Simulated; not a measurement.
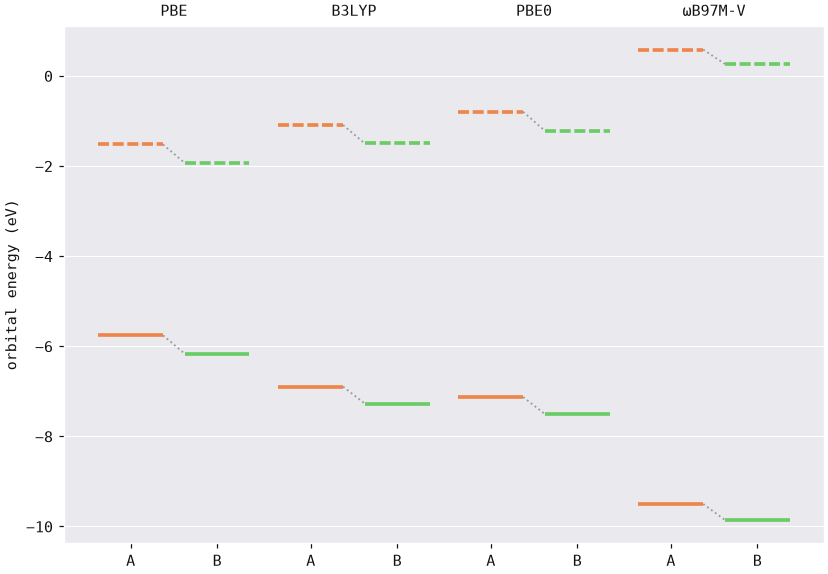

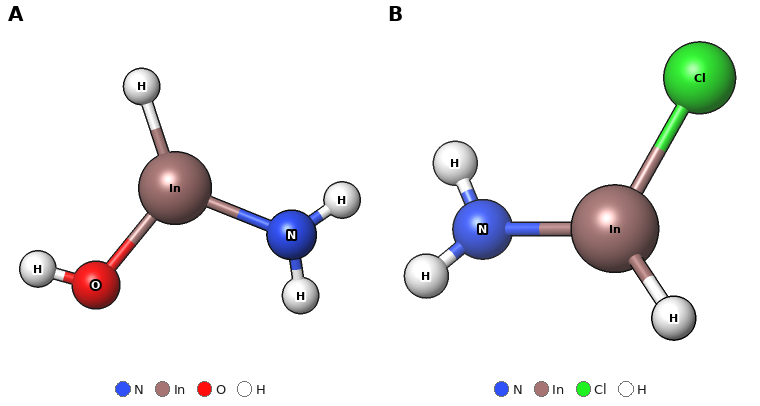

One change: A, InNH₄O (SMILES [NH2][InH][OH]), becomes B, InNH₃Cl (SMILES [NH2][InH][Cl]). OH on In is replaced by Cl. HOMO (solid) and LUMO (dashed) computed in def2-TZVPP at PBE0-D4/def2-TZVP geometries, both minima by their frequencies, gas phase. Empty levels above zero depend strongly on the basis.

What does the change do to HOMO and LUMO?

Answer. PBE: the HOMO falls by 0.41 eV, the LUMO falls by 0.41 eV, and the separation goes from 4.24 to 4.23 eV. B3LYP: the HOMO falls by 0.37 eV, the LUMO falls by 0.41 eV, and the separation goes from 5.81 to 5.77 eV. PBE0: the HOMO falls by 0.38 eV, the LUMO falls by 0.42 eV, and the separation goes from 6.33 to 6.29 eV. ωB97M-V: the HOMO falls by 0.35 eV, the LUMO falls by 0.32 eV, and the separation goes from 10.09 to 10.12 eV.

Do the functionals agree on the effect?

Answer. They agree on the direction for both levels; the HOMO shift lies between −0.41 and −0.35 eV and the LUMO shift between −0.42 and −0.32 eV, while the separations themselves differ by up to 5.9 eV between functionals.

Known limits of this run: core potentials past krypton; spin-orbit coupling is left out, and with In it can shift these values.
